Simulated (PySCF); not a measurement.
## Ag³⁺: atomic calculation

System: Ag³⁺, configuration 1s2 2s2 2p6 3s2 3p6 3d10 4s2 4p6 4d8, multiplicity 3.
Method: unrestricted PBE0, ANO-RCC-VTZP, spin-free X2C-1e, Gaussian nucleus (PySCF).

### The input
```python
from pyscf import gto, scf, dft, mp, cc
import basis_set_exchange as bse
mol = gto.M(atom="Ag 0 0 0", charge=3, spin=2, symmetry="D2h",
            basis=gto.basis.parse(bse.get_basis("ANO-RCC-VTZP", elements=["Ag"], fmt="nwchem")),
            nucmod="G")
mf = dft.UKS(mol, xc="PBE0").sfx2c1e()
mf.irrep_nelec = {'Ag': (8, 6), 'B1g': (2, 2), 'B2g': (2, 2), 'B3g': (2, 2), 'B1u': (3, 3), 'B2u': (3, 3), 'B3u': (3, 3)}
mf.kernel()
```

The script is an equivalent of what the driver set up; the driver started from orbitals of its own, so the log can be shorter than this script's would be, and it computed the properties (radii, ⟨L²⟩, response) afterwards. It held the occupations shell by shell, which the script's counts by irreducible representation don't always enforce.

Hardware: 1 CPU thread, shared host.

### Log (extracts)
```
damping factor = 0
level_shift factor = 0
DIIS = <class 'pyscf.scf.diis.CDIIS'>
diis_start_cycle = 1
diis_space = 10
diis_damp = 0
SCF conv_tol = 1e-09
SCF conv_tol_grad = None
number electrons alpha = 23  beta = 21
XC functionals = PBE0
    C. Adamo and V. Barone.,  J. Chem. Phys. 110, 6158 (1999)
    M. Ernzerhof and G. E. Scuseria.,  J. Chem. Phys. 110, 5029 (1999)
cycle= 1 E= -5312.54597212962  delta_E= -0.00775  |g|= 0.0245  |ddm|= 0.0493
cycle= 2 E= -5312.54601703705  delta_E= -4.49e-05  |g|= 0.00344  |ddm|= 0.00496
cycle= 3 E= -5312.54601832129  delta_E= -1.28e-06  |g|= 0.00128  |ddm|= 0.00127
cycle= 4 E= -5312.5460185607  delta_E= -2.39e-07  |g|= 0.000351  |ddm|= 0.00043
cycle= 5 E= -5312.54601857752  delta_E= -1.68e-08  |g|= 5.48e-06  |ddm|= 8.93e-05
cycle= 6 E= -5312.54601857754  delta_E= -1.82e-11  |g|= 3.61e-07  |ddm|= 4.17e-06
converged SCF energy = -5312.54601857754  <S^2> = 2.0008438  2S+1 = 3.0005625
```

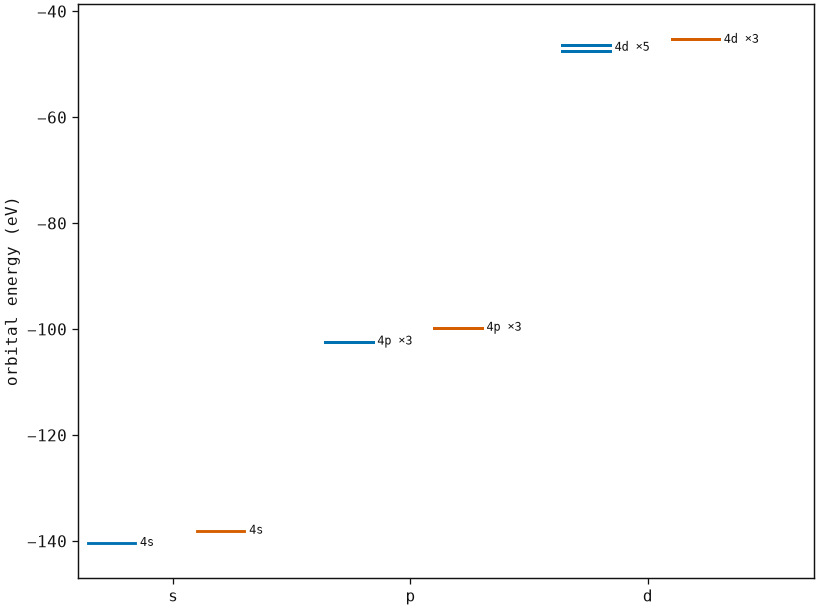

Orbital energies of the mean field, from the top down to −140.3 eV, by angular momentum, α spin at the left of each column and β at the right; ×n counts the orbitals under one label. The highest filled orbital is 4d β at −45.3 eV, the lowest empty one d β at −39.7 eV.

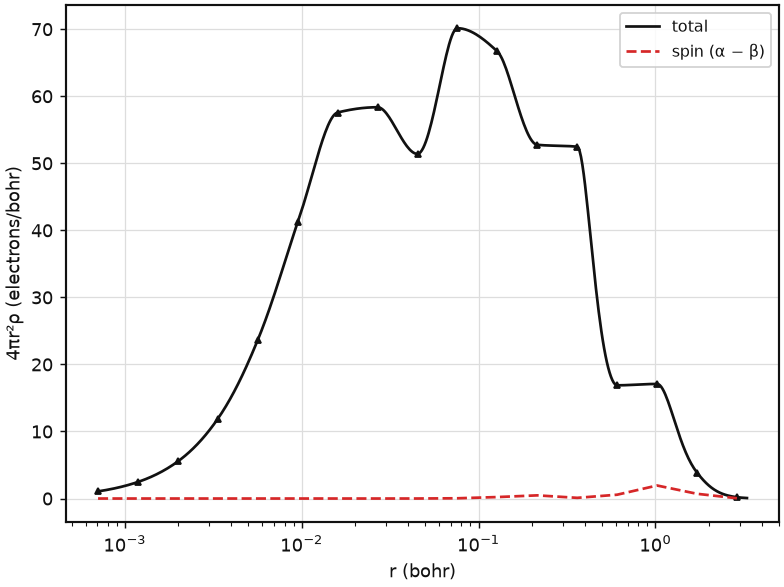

Spherically averaged radial density 4πr²ρ of the mean field and its spin part; markers are the stored points, which are sparse, and the line is a monotone interpolation between them. The largest stored value is 70.1 electrons/bohr at r = 0.076 bohr. Root-mean-square radii of the shells: 3d 0.377, 3s 0.393, 3p 0.395, 4s 0.966, 4p 1.06, 4d 1.36 bohr.

### Results in brief

- outcome: converged
- total energy: −5312.5460 hartree
- ⟨S²⟩: 2.001
- ⟨L²⟩: 12.01
- static polarisability: 3.87 bohr³
- C₆ of the like pair: 17.4 hartree bohr⁶
- SCF iterations: 6
- CPU time: 19 s (integrals apart)

### Notes

Radii and densities are those of the two-component orbitals, without the picture-change correction, so the innermost s shells come out slightly too small (about 1 % for 1s near Z = 40, more for heavier atoms).
